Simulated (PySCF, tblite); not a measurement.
# C₂H₅NO₂, a complex of two parts: NMR shifts, interaction energy, infrared bands, spin-spin couplings and core binding energies, part 2 of 3

tblite 0.8.0 and PySCF 2.14.0. Atoms count from 0, parts from 1.

## (5) Counterpoise and decomposition: wB97M-D3(BJ)/def2-TZVPD

Job settings and geometry (Å):

```
{"job": {"kind": "inter", "xc": "wB97M-D3(BJ)", "basis": "def2-TZVPD", "pairs": false}, "charge": 0, "multiplicity": 1, "parts": [{"atoms": "0-2", "charge": 0, "multiplicity": 1}, {"atoms": "3-9", "charge": 0, "multiplicity": 1}]}
O      0.814464    -0.574244     0.348279
C     -0.158043    -0.176816    -0.144649
O     -1.165696     0.220823    -0.562382
C      0.118422    -1.334509    -3.412196
N      0.897286    -0.308645    -2.744375
H      0.276452    -2.298885    -2.909235
H     -0.950895    -1.096209    -3.323555
H      0.348678    -1.472405    -4.484452
H      1.889336    -0.520432    -2.754393
H      0.774724     0.598581    -3.181836
```

Level: wB97M-D3(BJ)/def2-TZVPD interaction energy, counterpoise and uncorrected, gas phase.

Output:

```text
part 1, own basis, geometry of the cluster
coarse grid: 15544 points
cycle   1  E = -188.5638996233  dE =  6.283e-01  |g| = 8.916e-01  |ddm| = 1.624e+00
cycle   2  E = -188.5066098840  dE =  5.729e-02  |g| = 1.149e+00  |ddm| = 1.003e+00
cycle   3  E = -188.7152627764  dE = -2.087e-01  |g| = 3.946e-02  |ddm| = 4.989e-01
cycle   4  E = -188.7155483625  dE = -2.856e-04  |g| = 1.236e-02  |ddm| = 4.056e-02
cycle   5  E = -188.7155837281  dE = -3.537e-05  |g| = 2.751e-03  |ddm| = 8.155e-03
cycle   6  E = -188.7155859982  dE = -2.270e-06  |g| = 9.985e-04  |ddm| = 2.837e-03
final grid: 33624 points
cycle   7  E = -188.7155717265  dE =  9.444e-08  |g| = 1.434e-03  |ddm| = 1.267e-03
cycle   8  E = -188.7155712322  dE =  4.944e-07  |g| = 2.255e-03  |ddm| = 1.565e-03
cycle   9  E = -188.7155720751  dE = -8.429e-07  |g| = 4.208e-05  |ddm| = 9.560e-04
cycle  10  E = -188.7155720757  dE = -5.875e-10  |g| = 2.468e-05  |ddm| = 5.098e-05
converged SCF energy = -188.7155720757

part 2, own basis, geometry of the cluster
coarse grid: 22664 points
cycle   1  E = -95.8934323883  dE =  1.403e-02  |g| = 2.661e-01  |ddm| = 1.745e+00
cycle   2  E = -95.9015062439  dE = -8.074e-03  |g| = 2.247e-01  |ddm| = 7.239e-01
cycle   3  E = -95.9109584257  dE = -9.452e-03  |g| = 2.599e-02  |ddm| = 2.016e-01
cycle   4  E = -95.9111205639  dE = -1.621e-04  |g| = 5.959e-03  |ddm| = 5.745e-02
cycle   5  E = -95.9111338730  dE = -1.331e-05  |g| = 1.319e-03  |ddm| = 2.050e-02
cycle   6  E = -95.9111347706  dE = -8.976e-07  |g| = 5.719e-04  |ddm| = 7.115e-03
final grid: 49064 points
cycle   7  E = -95.9111122966  dE = -1.106e-07  |g| = 3.370e-04  |ddm| = 5.101e-03
cycle   8  E = -95.9111123203  dE = -2.368e-08  |g| = 2.633e-04  |ddm| = 1.259e-03
cycle   9  E = -95.9111123362  dE = -1.592e-08  |g| = 3.402e-05  |ddm| = 2.860e-04
cycle  10  E = -95.9111123378  dE = -1.537e-09  |g| = 2.186e-05  |ddm| = 4.406e-04
cycle  11  E = -95.9111123380  dE = -1.975e-10  |g| = 3.200e-06  |ddm| = 1.174e-04
converged SCF energy = -95.9111123380

part 1, own basis, relaxed alone
coarse grid: 15544 points
cycle   1  E = -188.5651103730  dE =  6.316e-01  |g| = 8.901e-01  |ddm| = 1.626e+00
cycle   2  E = -188.5090865963  dE =  5.602e-02  |g| = 1.144e+00  |ddm| = 1.002e+00
cycle   3  E = -188.7157513840  dE = -2.067e-01  |g| = 3.927e-02  |ddm| = 4.979e-01
cycle   4  E = -188.7160341096  dE = -2.827e-04  |g| = 1.227e-02  |ddm| = 4.081e-02
cycle   5  E = -188.7160689906  dE = -3.488e-05  |g| = 2.648e-03  |ddm| = 8.070e-03
cycle   6  E = -188.7160712674  dE = -2.277e-06  |g| = 4.307e-04  |ddm| = 2.752e-03
final grid: 33624 points
cycle   7  E = -188.7160599284  dE = -9.854e-08  |g| = 1.957e-04  |ddm| = 8.318e-04
cycle   8  E = -188.7160599379  dE = -9.450e-09  |g| = 1.518e-04  |ddm| = 1.926e-04
cycle   9  E = -188.7160599412  dE = -3.359e-09  |g| = 3.948e-05  |ddm| = 8.291e-05
cycle  10  E = -188.7160599417  dE = -4.983e-10  |g| = 1.822e-05  |ddm| = 3.495e-05
converged SCF energy = -188.7160599417

part 2, own basis, relaxed alone
coarse grid: 22664 points
cycle   1  E = -95.8934251522  dE =  1.581e-02  |g| = 2.660e-01  |ddm| = 1.744e+00
cycle   2  E = -95.9015429635  dE = -8.118e-03  |g| = 2.241e-01  |ddm| = 7.216e-01
cycle   3  E = -95.9109401291  dE = -9.397e-03  |g| = 2.612e-02  |ddm| = 2.003e-01
cycle   4  E = -95.9111032857  dE = -1.632e-04  |g| = 5.959e-03  |ddm| = 5.736e-02
cycle   5  E = -95.9111165878  dE = -1.330e-05  |g| = 1.301e-03  |ddm| = 2.047e-02
cycle   6  E = -95.9111174714  dE = -8.837e-07  |g| = 5.645e-04  |ddm| = 7.092e-03
final grid: 49064 points
cycle   7  E = -95.9111031728  dE = -1.240e-07  |g| = 3.318e-04  |ddm| = 4.582e-03
cycle   8  E = -95.9111031979  dE = -2.502e-08  |g| = 2.566e-04  |ddm| = 1.452e-03
cycle   9  E = -95.9111032132  dE = -1.538e-08  |g| = 3.397e-05  |ddm| = 3.257e-04
cycle  10  E = -95.9111032149  dE = -1.629e-09  |g| = 2.009e-05  |ddm| = 5.216e-04
cycle  11  E = -95.9111032150  dE = -1.487e-10  |g| = 3.310e-06  |ddm| = 9.264e-05
converged SCF energy = -95.9111032150

cluster
final grid: 82688 points
cycle   1  E = -284.6303347061  dE = -2.598e-03  |g| = 2.361e-02  |ddm| = 9.030e-01
cycle   2  E = -284.6305839902  dE = -2.493e-04  |g| = 1.646e-02  |ddm| = 1.657e-01
cycle   3  E = -284.6306446563  dE = -6.067e-05  |g| = 6.818e-03  |ddm| = 2.372e-02
cycle   4  E = -284.6306618642  dE = -1.721e-05  |g| = 1.955e-03  |ddm| = 2.182e-02
cycle   5  E = -284.6306635248  dE = -1.661e-06  |g| = 9.311e-04  |ddm| = 6.245e-03
cycle   6  E = -284.6306636960  dE = -1.713e-07  |g| = 2.757e-04  |ddm| = 9.153e-04
cycle   7  E = -284.6306637144  dE = -1.835e-08  |g| = 1.111e-04  |ddm| = 9.409e-04
cycle   8  E = -284.6306637174  dE = -2.949e-09  |g| = 2.164e-05  |ddm| = 3.728e-04
cycle   9  E = -284.6306637175  dE = -1.600e-10  |g| = 4.277e-06  |ddm| = 7.665e-05
converged SCF energy = -284.6306637175

part 1 in the basis of the cluster
final grid: 82688 points
cycle   1  E = -188.7156123076  dE = -3.994e-05  |g| = 1.079e-03  |ddm| = 1.777e-01
cycle   2  E = -188.7156128059  dE = -4.984e-07  |g| = 1.461e-04  |ddm| = 2.038e-02
cycle   3  E = -188.7156128170  dE = -1.103e-08  |g| = 2.899e-05  |ddm| = 2.941e-03
cycle   4  E = -188.7156128171  dE = -9.302e-11  |g| = 2.289e-05  |ddm| = 7.133e-05
converged SCF energy = -188.7156128171

part 2 in the basis of the cluster
final grid: 82688 points
cycle   1  E = -95.9112724084  dE = -1.613e-04  |g| = 2.784e-03  |ddm| = 7.726e-01
cycle   2  E = -95.9112792837  dE = -6.875e-06  |g| = 6.760e-04  |ddm| = 1.276e-01
cycle   3  E = -95.9112797670  dE = -4.833e-07  |g| = 4.060e-04  |ddm| = 3.110e-02
cycle   4  E = -95.9112798045  dE = -3.757e-08  |g| = 5.500e-05  |ddm| = 1.795e-03
cycle   5  E = -95.9112798082  dE = -3.642e-09  |g| = 1.234e-05  |ddm| = 8.197e-04
cycle   6  E = -95.9112798083  dE = -9.427e-11  |g| = 5.791e-06  |ddm| = 7.836e-05
converged SCF energy = -95.9112798083

Interaction energy (kcal/mol)
  counterpoise       -3.847
  uncorrected        -3.979
  dispersion part    -1.481
  deformation         0.300
  binding            -3.547

Decomposition of the uncorrected value (kcal/mol)
  electrostatic      -7.362
  Pauli               6.701
  orbital            -1.836
  dispersion         -1.481

Charge of each part in the cluster: -0.010 0.010
```

Run time: 53 s. Hardware: 1 thread of Arm Neoverse V2, shared host; peak memory 0.83 GiB.

Contacts at this geometry (a selection, picked against the atoms' radii; other short pairs can be missing):

```tsv
atoms	distance (Å)	kind (by distance and angle)	angle (°)
C1···N4	2.81	inside the van der Waals sum	–
```

The decomposition goes in steps from the parts' own densities: electrostatics between them unchanged, then the rise on making their orbitals orthogonal (called Pauli here; it holds the exchange-correlation between the parts too, so it can be small or negative at long range), then orbital relaxation, then the dispersion term. Charges of the parts share the cluster's density out in proportion to the parts' own densities.

The SCF energies in the log hold no dispersion term; the tabulated energies do.

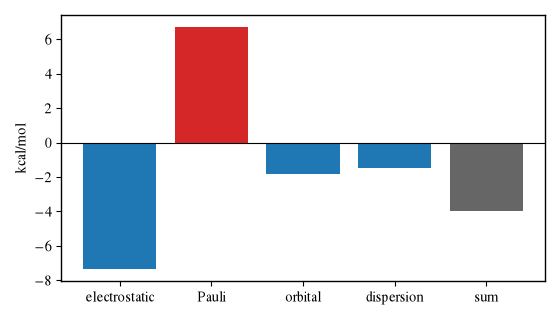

The terms of the uncorrected interaction energy.

The parts:

```tsv
part	SMILES	deformation (kcal/mol)	HOMO alone (eV)	charge in the cluster (e)
1	O=C=O	0.31	-13.16	-0.010
2	CN	-0.01	-9.31	0.010
```

## (6) Counterpoise and decomposition: PBE0-D3(BJ)/def2-TZVPD

Job settings and geometry (Å):

```
{"job": {"kind": "inter", "xc": "PBE0", "basis": "def2-TZVPD", "disp": "d3bj"}, "charge": 0, "multiplicity": 1, "parts": [{"atoms": "0-2", "charge": 0, "multiplicity": 1}, {"atoms": "3-9", "charge": 0, "multiplicity": 1}]}
O      0.814464    -0.574244     0.348279
C     -0.158043    -0.176816    -0.144649
O     -1.165696     0.220823    -0.562382
C      0.118422    -1.334509    -3.412196
N      0.897286    -0.308645    -2.744375
H      0.276452    -2.298885    -2.909235
H     -0.950895    -1.096209    -3.323555
H      0.348678    -1.472405    -4.484452
H      1.889336    -0.520432    -2.754393
H      0.774724     0.598581    -3.181836
```

With the program's defaults for keys left out, this is: PBE0-D3(BJ)/def2-TZVPD interaction energy, counterpoise and uncorrected, gas phase.

Output:

```text
part 1, own basis, geometry of the cluster
coarse grid: 3264 points
cycle   1  E = -188.3404615251  dE =  6.334e-01  |g| = 8.436e-01  |ddm| = 1.640e+00
cycle   2  E = -188.0967901041  dE =  2.437e-01  |g| = 1.481e+00  |ddm| = 1.076e+00
cycle   3  E = -188.4662170604  dE = -3.694e-01  |g| = 2.713e-02  |ddm| = 6.489e-01
cycle   4  E = -188.4663177256  dE = -1.007e-04  |g| = 1.124e-02  |ddm| = 2.904e-02
cycle   5  E = -188.4663412260  dE = -2.350e-05  |g| = 2.892e-03  |ddm| = 7.651e-03
cycle   6  E = -188.4663411367  dE =  8.922e-08  |g| = 2.873e-03  |ddm| = 2.457e-03
final grid: 33624 points
cycle   7  E = -188.4667183061  dE =  3.231e-06  |g| = 1.263e-02  |ddm| = 3.509e-02
cycle   8  E = -188.4666440377  dE =  7.427e-05  |g| = 2.419e-02  |ddm| = 1.507e-02
cycle   9  E = -188.4667428687  dE = -9.883e-05  |g| = 3.089e-03  |ddm| = 1.089e-02
cycle  10  E = -188.4667445279  dE = -1.659e-06  |g| = 3.167e-04  |ddm| = 1.430e-03
cycle  11  E = -188.4667445465  dE = -1.861e-08  |g| = 4.513e-05  |ddm| = 1.980e-04
cycle  12  E = -188.4667445469  dE = -3.971e-10  |g| = 2.561e-06  |ddm| = 2.937e-05
converged SCF energy = -188.4667445469

part 2, own basis, geometry of the cluster
coarse grid: 5248 points
cycle   1  E = -95.7586600482  dE = -2.232e-02  |g| = 3.368e-01  |ddm| = 1.723e+00
cycle   2  E = -95.7418074928  dE =  1.685e-02  |g| = 4.473e-01  |ddm| = 1.121e+00
cycle   3  E = -95.7857982880  dE = -4.399e-02  |g| = 3.238e-02  |ddm| = 5.755e-01
cycle   4  E = -95.7859695442  dE = -1.713e-04  |g| = 1.447e-02  |ddm| = 3.206e-02
cycle   5  E = -95.7860124063  dE = -4.286e-05  |g| = 3.268e-03  |ddm| = 9.266e-03
cycle   6  E = -95.7860147949  dE = -2.389e-06  |g| = 2.807e-04  |ddm| = 3.111e-03
final grid: 49064 points
cycle   7  E = -95.7787703728  dE = -2.568e-05  |g| = 6.062e-03  |ddm| = 8.217e-02
cycle   8  E = -95.7787659614  dE =  4.411e-06  |g| = 7.522e-03  |ddm| = 1.417e-02
cycle   9  E = -95.7787785851  dE = -1.262e-05  |g| = 5.389e-04  |ddm| = 7.377e-03
cycle  10  E = -95.7787786382  dE = -5.311e-08  |g| = 1.988e-04  |ddm| = 5.510e-04
cycle  11  E = -95.7787786463  dE = -8.108e-09  |g| = 2.531e-05  |ddm| = 1.252e-04
cycle  12  E = -95.7787786464  dE = -1.506e-10  |g| = 3.208e-06  |ddm| = 4.301e-05
converged SCF energy = -95.7787786464

part 1, own basis, relaxed alone
coarse grid: 3264 points
cycle   1  E = -188.3416207144  dE =  6.360e-01  |g| = 8.421e-01  |ddm| = 1.642e+00
cycle   2  E = -188.1014376851  dE =  2.402e-01  |g| = 1.474e+00  |ddm| = 1.073e+00
cycle   3  E = -188.4666955065  dE = -3.653e-01  |g| = 2.694e-02  |ddm| = 6.465e-01
cycle   4  E = -188.4667954337  dE = -9.993e-05  |g| = 1.107e-02  |ddm| = 2.902e-02
cycle   5  E = -188.4668191317  dE = -2.370e-05  |g| = 1.801e-03  |ddm| = 7.475e-03
cycle   6  E = -188.4668196012  dE = -4.695e-07  |g| = 2.127e-04  |ddm| = 1.166e-03
final grid: 33624 points
cycle   7  E = -188.4672285596  dE = -4.405e-06  |g| = 1.039e-02  |ddm| = 3.590e-02
cycle   8  E = -188.4671970001  dE =  3.156e-05  |g| = 1.725e-02  |ddm| = 1.074e-02
cycle   9  E = -188.4672455517  dE = -4.855e-05  |g| = 3.926e-04  |ddm| = 7.223e-03
cycle  10  E = -188.4672455813  dE = -2.965e-08  |g| = 6.617e-05  |ddm| = 2.851e-04
cycle  11  E = -188.4672455818  dE = -4.908e-10  |g| = 4.312e-05  |ddm| = 4.834e-05
cycle  12  E = -188.4672455822  dE = -3.331e-10  |g| = 5.102e-06  |ddm| = 2.117e-05
converged SCF energy = -188.4672455822

part 2, own basis, relaxed alone
coarse grid: 5248 points
cycle   1  E = -95.7584586051  dE = -2.120e-02  |g| = 3.368e-01  |ddm| = 1.732e+00
cycle   2  E = -95.7416524927  dE =  1.681e-02  |g| = 4.470e-01  |ddm| = 1.127e+00
cycle   3  E = -95.7856029822  dE = -4.395e-02  |g| = 3.230e-02  |ddm| = 5.763e-01
cycle   4  E = -95.7857736928  dE = -1.707e-04  |g| = 1.435e-02  |ddm| = 3.190e-02
cycle   5  E = -95.7858157371  dE = -4.204e-05  |g| = 3.286e-03  |ddm| = 9.176e-03
cycle   6  E = -95.7858181519  dE = -2.415e-06  |g| = 2.816e-04  |ddm| = 3.164e-03
final grid: 49064 points
cycle   7  E = -95.7787849585  dE = -2.563e-05  |g| = 6.167e-03  |ddm| = 7.027e-02
cycle   8  E = -95.7787804246  dE =  4.534e-06  |g| = 7.637e-03  |ddm| = 1.466e-02
cycle   9  E = -95.7787934283  dE = -1.300e-05  |g| = 5.548e-04  |ddm| = 7.504e-03
cycle  10  E = -95.7787934846  dE = -5.632e-08  |g| = 2.018e-04  |ddm| = 5.522e-04
cycle  11  E = -95.7787934930  dE = -8.380e-09  |g| = 2.595e-05  |ddm| = 1.244e-04
cycle  12  E = -95.7787934932  dE = -1.591e-10  |g| = 3.160e-06  |ddm| = 4.307e-05
converged SCF energy = -95.7787934932

cluster
final grid: 82688 points
cycle   1  E = -284.2497743677  dE = -3.062e-03  |g| = 2.875e-02  |ddm| = 8.987e-01
cycle   2  E = -284.2496989004  dE =  7.547e-05  |g| = 3.922e-02  |ddm| = 8.241e-02
cycle   3  E = -284.2499695943  dE = -2.707e-04  |g| = 6.740e-03  |ddm| = 2.081e-02
cycle   4  E = -284.2499765074  dE = -6.913e-06  |g| = 2.380e-03  |ddm| = 4.615e-03
cycle   5  E = -284.2499771464  dE = -6.391e-07  |g| = 1.641e-03  |ddm| = 2.263e-03
cycle   6  E = -284.2499776349  dE = -4.885e-07  |g| = 3.594e-04  |ddm| = 1.332e-03
cycle   7  E = -284.2499776592  dE = -2.423e-08  |g| = 6.365e-05  |ddm| = 2.225e-04
cycle   8  E = -284.2499776600  dE = -7.876e-10  |g| = 1.107e-05  |ddm| = 4.705e-05
converged SCF energy = -284.2499776600

part 1 in the basis of the cluster
final grid: 82688 points
cycle   1  E = -188.4667860490  dE = -4.096e-05  |g| = 3.787e-04  |ddm| = 1.837e-01
cycle   2  E = -188.4667861078  dE = -5.881e-08  |g| = 6.655e-05  |ddm| = 6.636e-03
cycle   3  E = -188.4667861069  dE =  9.607e-10  |g| = 1.057e-04  |ddm| = 2.971e-04
cycle   4  E = -188.4667861087  dE = -1.813e-09  |g| = 7.112e-06  |ddm| = 4.717e-05
cycle   5  E = -188.4667861087  dE = -3.070e-12  |g| = 5.827e-06  |ddm| = 5.914e-06
converged SCF energy = -188.4667861087

part 2 in the basis of the cluster
final grid: 82688 points
cycle   1  E = -95.7789126763  dE = -1.348e-04  |g| = 1.097e-03  |ddm| = 7.807e-01
cycle   2  E = -95.7789135950  dE = -9.187e-07  |g| = 6.522e-04  |ddm| = 4.569e-02
cycle   3  E = -95.7789136560  dE = -6.103e-08  |g| = 4.382e-04  |ddm| = 2.446e-03
cycle   4  E = -95.7789136961  dE = -4.005e-08  |g| = 1.739e-05  |ddm| = 1.437e-03
cycle   5  E = -95.7789136961  dE = -6.793e-11  |g| = 1.012e-05  |ddm| = 3.525e-05
converged SCF energy = -95.7789136961

Interaction energy (kcal/mol)
  counterpoise       -3.853
  uncorrected        -3.964
  dispersion part    -1.168
  deformation         0.324
  binding            -3.529

Decomposition of the uncorrected value (kcal/mol)
  electrostatic      -6.886
  Pauli               6.140
  orbital            -2.049
  dispersion         -1.168

Charge of each part in the cluster: -0.013 0.013
```

Wall time 23 s (1 thread of Arm Neoverse V2, shared host); peak memory 0.78 GiB.

In short: -3.85 kcal/mol with counterpoise, basis-set superposition error 0.11.

## (7) Interaction energy: MP2/def2-TZVPD

Settings changed since step 6:

```diff
@@ -1,2 +1,2 @@
-{"job": {"kind": "inter", "xc": "PBE0", "basis": "def2-TZVPD", "disp": "d3bj"}, "charge": 0, "multiplicity": 1, "parts": [{"atoms": "0-2", "charge": 0, "multiplicity": 1}, {"atoms": "3-9", "charge": 0, "multiplicity": 1}]}
+{"job": {"kind": "inter", "xc": "MP2", "basis": "def2-TZVPD"}, "charge": 0, "multiplicity": 1, "parts": [{"atoms": "0-2", "charge": 0, "multiplicity": 1}, {"atoms": "3-9", "charge": 0, "multiplicity": 1}]}
 O      0.814464    -0.574244     0.348279
```

Method: MP2/def2-TZVPD interaction energy, counterpoise and uncorrected, gas phase.

Output:

```text
part 1, own basis, geometry of the cluster
final grid: 33624 points
cycle   1  E = -187.5987284399  dE =  6.618e-01  |g| = 7.784e-01  |ddm| = 1.558e+00
cycle   2  E = -187.6652520166  dE = -6.652e-02  |g| = 5.546e-01  |ddm| = 6.377e-01
cycle   3  E = -187.7154942899  dE = -5.024e-02  |g| = 4.532e-02  |ddm| = 2.890e-01
cycle   4  E = -187.7159717953  dE = -4.775e-04  |g| = 1.181e-02  |ddm| = 4.084e-02
cycle   5  E = -187.7160284382  dE = -5.664e-05  |g| = 2.528e-03  |ddm| = 1.093e-02
cycle   6  E = -187.7160319526  dE = -3.514e-06  |g| = 5.921e-04  |ddm| = 3.952e-03
cycle   7  E = -187.7160320768  dE = -1.241e-07  |g| = 1.785e-04  |ddm| = 8.439e-04
cycle   8  E = -187.7160320828  dE = -5.976e-09  |g| = 8.179e-05  |ddm| = 1.234e-04
cycle   9  E = -187.7160320841  dE = -1.354e-09  |g| = 7.431e-06  |ddm| = 4.900e-05
cycle  10  E = -187.7160320841  dE = -2.143e-11  |g| = 6.549e-07  |ddm| = 1.057e-05
converged SCF energy = -187.7160320841

part 2, own basis, geometry of the cluster
final grid: 49064 points
cycle   1  E = -95.2325074578  dE =  4.037e-02  |g| = 2.771e-01  |ddm| = 1.654e+00
cycle   2  E = -95.2529329102  dE = -2.043e-02  |g| = 8.472e-02  |ddm| = 3.436e-01
cycle   3  E = -95.2546316688  dE = -1.699e-03  |g| = 3.094e-02  |ddm| = 7.328e-02
cycle   4  E = -95.2548942290  dE = -2.626e-04  |g| = 6.317e-03  |ddm| = 3.598e-02
cycle   5  E = -95.2549089961  dE = -1.477e-05  |g| = 1.751e-03  |ddm| = 8.845e-03
cycle   6  E = -95.2549107921  dE = -1.796e-06  |g| = 6.176e-04  |ddm| = 5.194e-03
cycle   7  E = -95.2549110649  dE = -2.728e-07  |g| = 1.947e-04  |ddm| = 2.029e-03
cycle   8  E = -95.2549111041  dE = -3.918e-08  |g| = 3.842e-05  |ddm| = 8.683e-04
cycle   9  E = -95.2549111055  dE = -1.393e-09  |g| = 8.145e-06  |ddm| = 1.658e-04
cycle  10  E = -95.2549111055  dE = -5.926e-11  |g| = 1.559e-06  |ddm| = 3.502e-05
converged SCF energy = -95.2549111055

part 1, own basis, relaxed alone
final grid: 33624 points
cycle   1  E = -187.6000477287  dE =  6.661e-01  |g| = 7.771e-01  |ddm| = 1.560e+00
cycle   2  E = -187.6665247520  dE = -6.648e-02  |g| = 5.521e-01  |ddm| = 6.371e-01
cycle   3  E = -187.7162685714  dE = -4.974e-02  |g| = 4.522e-02  |ddm| = 2.893e-01
cycle   4  E = -187.7167437638  dE = -4.752e-04  |g| = 1.177e-02  |ddm| = 4.079e-02
cycle   5  E = -187.7167999107  dE = -5.615e-05  |g| = 2.515e-03  |ddm| = 1.079e-02
cycle   6  E = -187.7168033783  dE = -3.468e-06  |g| = 5.756e-04  |ddm| = 3.924e-03
cycle   7  E = -187.7168034997  dE = -1.213e-07  |g| = 1.157e-04  |ddm| = 8.417e-04
cycle   8  E = -187.7168035035  dE = -3.865e-09  |g| = 1.309e-05  |ddm| = 1.065e-04
cycle   9  E = -187.7168035036  dE = -6.906e-11  |g| = 1.143e-06  |ddm| = 1.948e-05
converged SCF energy = -187.7168035036

part 2, own basis, relaxed alone
final grid: 49064 points
cycle   1  E = -95.2324673629  dE =  4.260e-02  |g| = 2.772e-01  |ddm| = 1.654e+00
cycle   2  E = -95.2529169661  dE = -2.045e-02  |g| = 8.452e-02  |ddm| = 3.429e-01
cycle   3  E = -95.2546117552  dE = -1.695e-03  |g| = 3.081e-02  |ddm| = 7.326e-02
cycle   4  E = -95.2548729363  dE = -2.612e-04  |g| = 6.331e-03  |ddm| = 3.579e-02
cycle   5  E = -95.2548877769  dE = -1.484e-05  |g| = 1.755e-03  |ddm| = 8.836e-03
cycle   6  E = -95.2548895849  dE = -1.808e-06  |g| = 6.204e-04  |ddm| = 5.185e-03
cycle   7  E = -95.2548898593  dE = -2.744e-07  |g| = 1.952e-04  |ddm| = 2.019e-03
cycle   8  E = -95.2548898985  dE = -3.921e-08  |g| = 3.843e-05  |ddm| = 8.580e-04
cycle   9  E = -95.2548898999  dE = -1.392e-09  |g| = 8.155e-06  |ddm| = 1.647e-04
cycle  10  E = -95.2548898999  dE = -5.852e-11  |g| = 1.557e-06  |ddm| = 3.509e-05
converged SCF energy = -95.2548898999

cluster
final grid: 8512 points
cycle   1  E = -282.9733091126  dE = -2.183e-03  |g| = 1.973e-02  |ddm| = 6.717e-01
cycle   2  E = -282.9735047362  dE = -1.956e-04  |g| = 8.429e-03  |ddm| = 1.259e-01
cycle   3  E = -282.9735330937  dE = -2.836e-05  |g| = 4.613e-03  |ddm| = 2.507e-02
cycle   4  E = -282.9735415383  dE = -8.445e-06  |g| = 8.980e-04  |ddm| = 1.484e-02
cycle   5  E = -282.9735420385  dE = -5.001e-07  |g| = 3.119e-04  |ddm| = 1.568e-03
cycle   6  E = -282.9735420983  dE = -5.978e-08  |g| = 1.503e-04  |ddm| = 1.231e-03
cycle   7  E = -282.9735421054  dE = -7.185e-09  |g| = 4.447e-05  |ddm| = 2.039e-04
cycle   8  E = -282.9735421065  dE = -1.037e-09  |g| = 1.008e-05  |ddm| = 9.090e-05
cycle   9  E = -282.9735421065  dE = -6.435e-11  |g| = 2.572e-06  |ddm| = 3.456e-05
converged SCF energy = -282.9735421065

part 1 in the basis of the cluster
final grid: 8512 points
cycle   1  E = -187.7160680621  dE = -3.533e-05  |g| = 1.163e-03  |ddm| = 1.719e-01
cycle   2  E = -187.7160685907  dE = -5.287e-07  |g| = 1.624e-04  |ddm| = 1.915e-02
cycle   3  E = -187.7160686031  dE = -1.233e-08  |g| = 1.756e-05  |ddm| = 2.675e-03
cycle   4  E = -187.7160686031  dE = -7.572e-11  |g| = 9.751e-06  |ddm| = 6.832e-05
converged SCF energy = -187.7160686031

part 2 in the basis of the cluster
final grid: 8512 points
cycle   1  E = -95.2550083893  dE = -9.654e-05  |g| = 2.201e-03  |ddm| = 5.642e-01
cycle   2  E = -95.2550117633  dE = -3.374e-06  |g| = 4.614e-04  |ddm| = 8.873e-02
cycle   3  E = -95.2550119739  dE = -2.106e-07  |g| = 7.962e-05  |ddm| = 2.019e-02
cycle   4  E = -95.2550119789  dE = -5.021e-09  |g| = 3.378e-05  |ddm| = 7.420e-04
cycle   5  E = -95.2550119795  dE = -5.637e-10  |g| = 1.030e-05  |ddm| = 8.642e-05
converged SCF energy = -95.2550119795

Interaction energy (kcal/mol)
  counterpoise       -3.133
  uncorrected        -3.846
  dispersion part     0.000
  deformation         0.247
  binding            -2.886

Decomposition of the uncorrected value (kcal/mol)
  electrostatic      -7.502
  Pauli               7.388
  orbital            -1.516
  dispersion          0.000
  correlation        -2.216

Charge of each part in the cluster: -0.006 0.006
```

Wall time 7 s (1 thread of Arm Neoverse V2, shared host); peak memory 0.57 GiB.

In short: -3.13 kcal/mol with counterpoise, basis-set superposition error 0.71.

(Continued in part 3 of 3.)
